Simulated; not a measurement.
# C₂H₅AlClF (SMILES C[CH2][Al]([F])[Cl]): what the fields show

Input

```
crystal:
  periodic: [false, false, false]
  atoms:
    - {symbol: C, position_ang: [-0.547496, 0.774727, 0.923110]}
    - {symbol: C, position_ang: [0.622599, 0.321582, 0.051580]}
    - {symbol: Al, position_ang: [0.266129, -1.164722, -1.140240]}
    - {symbol: F, position_ang: [1.452632, -1.781064, -2.099355]}
    - {symbol: Cl, position_ang: [-1.611112, -2.071472, -1.291668]}
    - {symbol: H, position_ang: [-0.268917, 1.619110, 1.559500]}
    - {symbol: H, position_ang: [-1.403678, 1.087074, 0.320925]}
    - {symbol: H, position_ang: [-0.898465, -0.026256, 1.577774]}
    - {symbol: H, position_ang: [0.987748, 1.149423, -0.569080]}
    - {symbol: H, position_ang: [1.483559, 0.040397, 0.670455]}
basis:
  gaussian: {orbitals: def2-TZVPP}
hamiltonian: {xc: pbe0, dispersion: d4}
output: {orbitals: {seedname: orbitals}}
```

Command:

```sh
dft run in.yaml --threads 4 --pin off --events-out ev --progress --plain --max-ram 10444MiB
```

Geometry: PBE0-D4/def2-TZVP.

Theory: RKS PBE0-D4/def2-TZVPP.

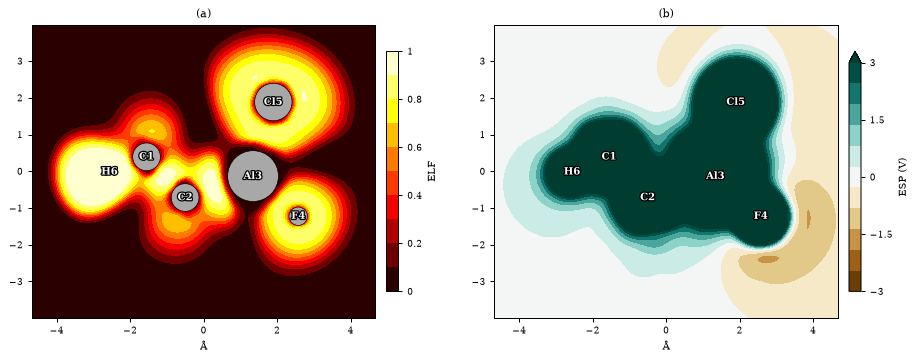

Figure 1. (a) ELF; (b) electrostatic potential on the plane of atoms C2, Al3 and F4. Grey discs cover the atomic cores in the ELF map.

> Read the bonding off the picture.

- Atoms in the plane: C, Al, F, Cl and H.
- C–C (1.53 Å): the ELF peaks at about 0.95 between the atoms: a covalent bond.
- Al–F (1.65 Å): the ELF peaks at about 0.85 in the valence shell of F, 0.6 Å from its nucleus, and is about 0.35 at the midpoint.
- C–Al (1.94 Å): the ELF peaks at about 0.95 between the atoms (a shared but strongly polarised pair).
- Al–Cl (2.09 Å): the ELF peaks at about 0.85 in the valence shell of Cl, 0.9 Å from its nucleus, and is about 0.80 at the midpoint.
- C–H (1.09 Å): the ELF climbs to about 1 towards the hydrogen, as it does in any bond to H: a covalent bond by its length.
- The ELF also peaks beside F4 and Cl5, away from the bonds: lone-pair regions.
- In this plane, outside the dense part of the molecule, the potential is most negative (−1.5 V) near F4.

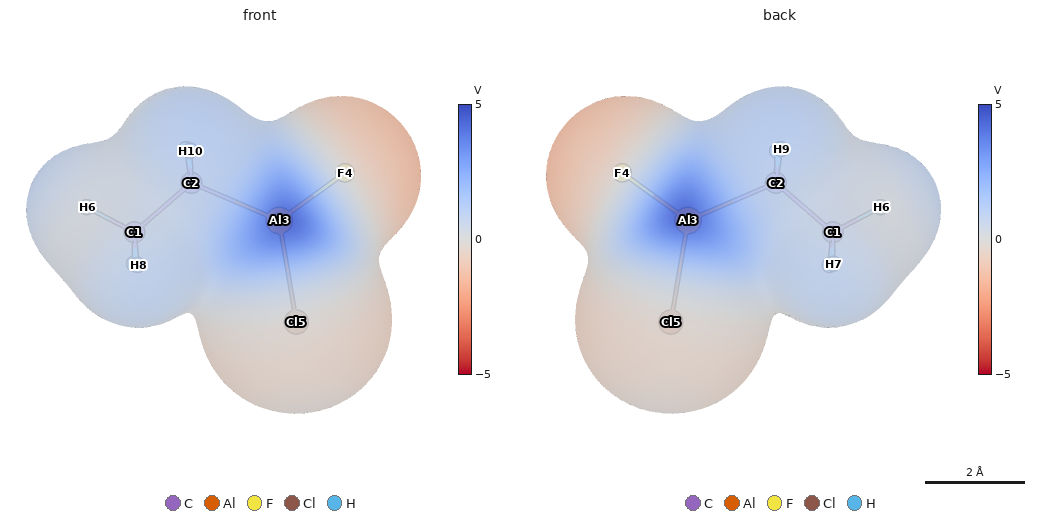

Figure 2. The molecular electrostatic potential painted on the density surface at 0.002 e/bohr³, seen from the front and from behind; red is negative and blue positive.

> Describe the electrostatic potential map.

The most negative region (about −1.3 V, or −30 kcal/mol for a unit charge) lies over F4, the most positive (about +3.9 V, or +90 kcal/mol for a unit charge) over Al3.

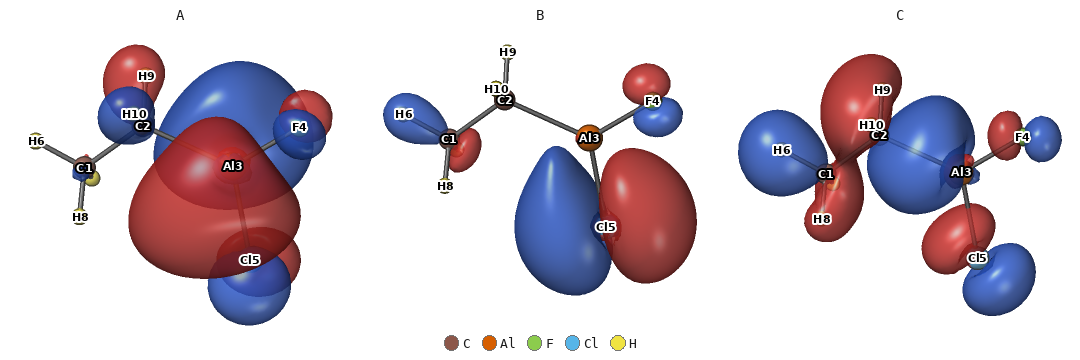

Figure 3. Three frontier orbitals at ±0.08 Å⁻³ᐟ² (red and blue are the two phases), in no order.

> Which picture is the HOMO−1, the HOMO and the LUMO?

B is the HOMO−1 (−9.37 eV). It lies mainly on Cl5 (about 85 %); largely a lone pair of Cl5. C is the HOMO (−8.41 eV). Its weight (Hirshfeld) is mainly on C2 (about 40 %), Al3 (about 20 %), C1 (about 10 %), Cl5 (about 10 %) and H6 (about 5 %). A is the LUMO (−0.55 eV). It lies mainly on Al3 (about 65 %), Cl5 (about 10 %) and C2 (about 5 %).

> What is the HOMO–LUMO gap?

7.86 eV between the orbital energies.

The PBE0-D4/def2-TZVPP single point behind this (10 atoms in its input) needed 1.2 s (wall time) on 4 threads of AMD EPYC 9R45. The host was shared with other jobs. The program was a development build.
